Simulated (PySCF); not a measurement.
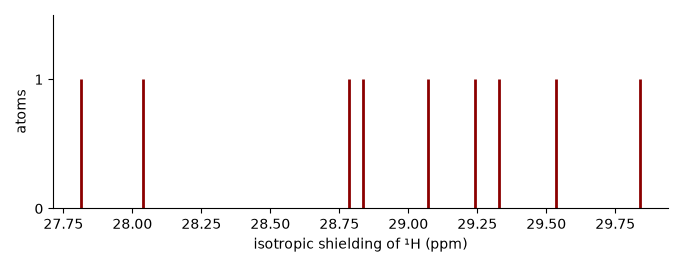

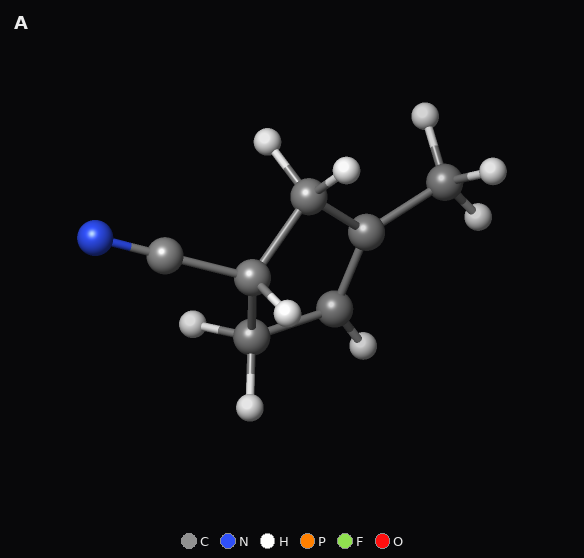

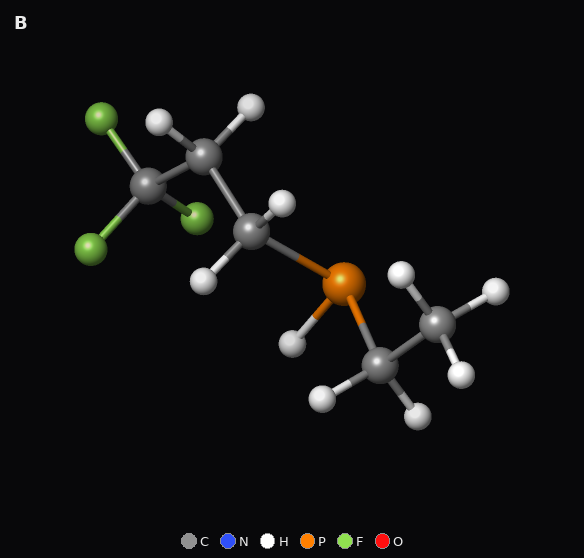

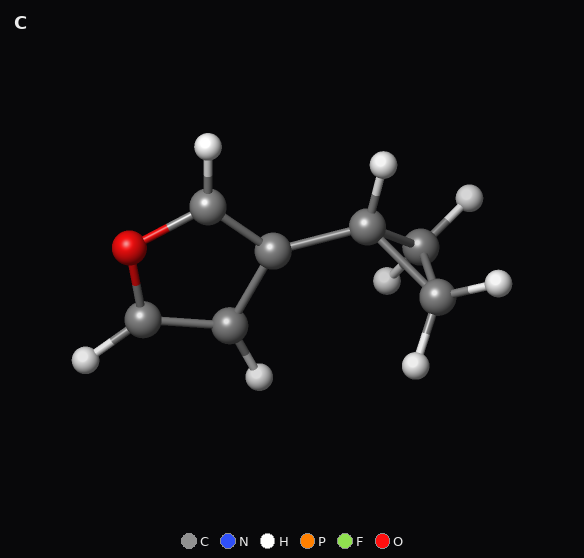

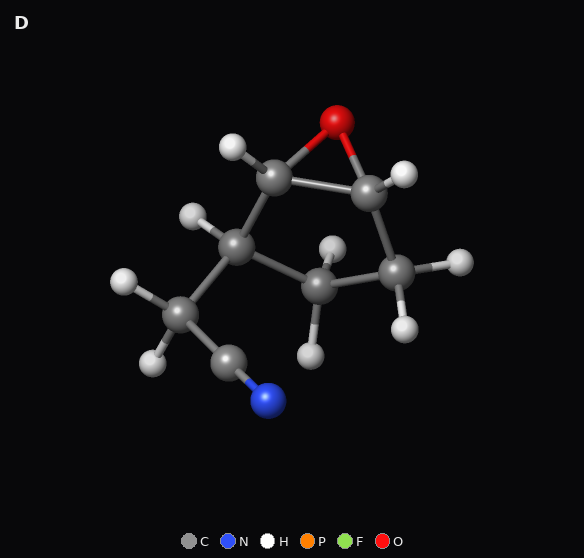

The sticks are computed shieldings of one of the molecules, for one fixed geometry (PBE0-D3(BJ)/def2-SVP) with near-equal lines merged to their mean. Low shielding means a high chemical shift. Method: GIAO PBE0/pcSseg-1 NMR shielding, non-relativistic, IEF-PCM tetrahydrofuran (PySCF 2.14.0).

> Which molecule gives this pattern?

D, `N#CC[C@@H]1CC[C@H]2O[C@@H]12`. Its 9 H atoms give lines at 27.81, 28.04, 28.79, 28.84, 29.07, 29.24, 29.33, 29.54, 29.84 ppm.

Time and hardware: 4 timed runs behind this (PBE0/pcSseg-1 NMR shielding; inputs of 16 to 19 atoms) took 17 to 45 s of wall time each, on one thread of various AMD EPYC and Intel Xeon processors. The hosts were shared with other jobs.
